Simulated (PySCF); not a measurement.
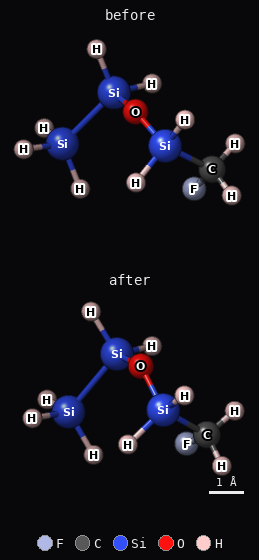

The structure of CH₉FOSi₃ before (top) and after (bottom) a relaxation, at one scale.

The picture is a ball-and-stick view, seen at a tilt.

The start comes from GFN2-xTB.

Computed with PBE0-D3(BJ)/def2-SVP geometry optimisation, gas phase in PySCF 2.14.0, density-fitted response routines. 

> Summarise the run.

The largest move after the best rigid fit is that of an H atom, 0.44 Å. Largest moves by element: H 0.44 Å, F 0.41 Å, O 0.36 Å, Si 0.24 Å, C 0.18 Å. Near-neighbour distances that change, for instance: O–Si 1.607 → 1.656 Å, Si–Si 2.303 → 2.349 Å, H–Si 1.460 → 1.494 Å, O–Si 1.644 → 1.672 Å. Among the angles between lasting bonds that change: Si–O–Si 154.3° → 138.4°, Si–Si–H 117.2° → 109.9°, O–Si–H 100.5° → 107.3°. Among other motions, groups turn about O–Si by about 25°, O–Si by about 25°. The energy falls by 0.312 eV in 16 geometry steps. The largest force component goes from 1.1 to 0.0049 eV/Å. The forces were under the threshold at step 7 (counted from 0), but the run went on from there. The run took of the order of 2.1 core-minutes on a shared host.
